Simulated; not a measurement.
Consider CaPdI₄.

```xyz
12
Lattice="7.3790 0.0000 0.0000 0.0000 7.3790 0.0000 0.0000 0.0000 7.9601" Properties=species:S:1:pos:R:3 pbc="T T T"
Ca    0.0000    0.0000    3.3768
Ca    3.6895    3.6895    7.3569
Pd    0.0000    0.0000    6.2098
Pd    3.6895    3.6895    2.2297
I     2.4177    1.3891    1.8602
I     6.1072    5.0786    5.8403
I     1.3891    4.9612    1.8602
I     5.0786    1.2718    5.8403
I     5.9899    2.4177    1.8602
I     2.3004    6.1072    5.8403
I     1.2718    2.3004    5.8403
I     4.9612    5.9899    1.8602
```

Space group I4; a cell that goes back to a database of computed crystals (as listed there, or changed since), not necessarily the ambient phase; started from the WOF4-79 prototype, which need not be the ambient phase.

All numbers below come from DFT, r2SCAN+rVV10, plane waves, PAW.

What will maps of the valence pseudo-density and electron localisation function show?

Ca–I (3.17 Å): ρ is about 0.17 e/Å³ halfway, with its minimum of 0.13 e/Å³ about 1.3 Å from Ca; the ELF peaks at about 0.80 in the valence shell of I, 1.3 Å from its nucleus, and falls to about 0.05 next to Ca: a largely ionic contact.
Ca–I (3.60 Å): ρ at the midpoint is about 0.1 e/Å³, with its minimum of 0.07 e/Å³ about 1.5 Å from Ca; the ELF peaks at about 0.70 in the valence shell of I, 1.3 Å from its nucleus, and drops to about 0.05 between the two atoms (a largely ionic contact).

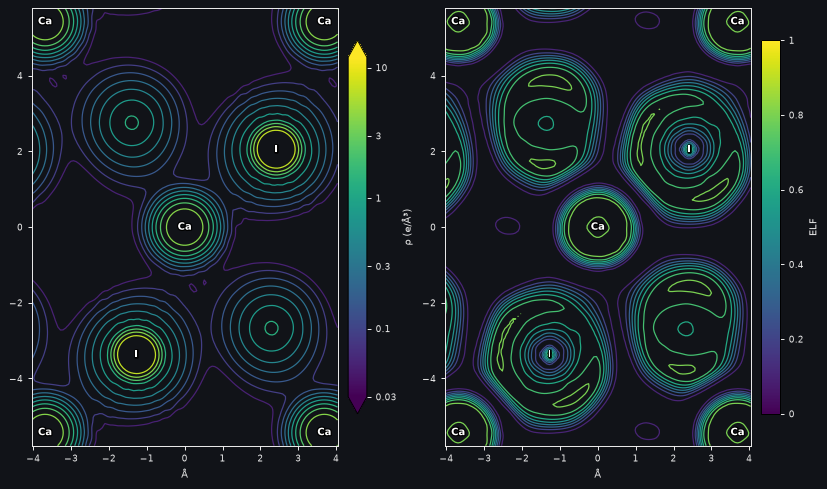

Computed valence pseudo-density and electron localisation function on the (011) plane of the conventional cell, in this order. Atoms just off the plane (I, 0.7 Å away) can leave unmarked features too.

In a PAW calculation such maps are meaningful between the atoms, not at the nuclei.

Cost: the r2SCAN+rVV10 single point behind this (6 atoms in its input) took 92 s of wall time on 2 threads of AMD EPYC (Zen 3), with a peak memory of 1.3 GiB. Command: `dft run input.yaml --threads 2 --pin off --max-ram 2211MiB --backend cpu --events-out ev --progress --plain --runs-dir out`. The host was shared with other jobs. The program was a development build.
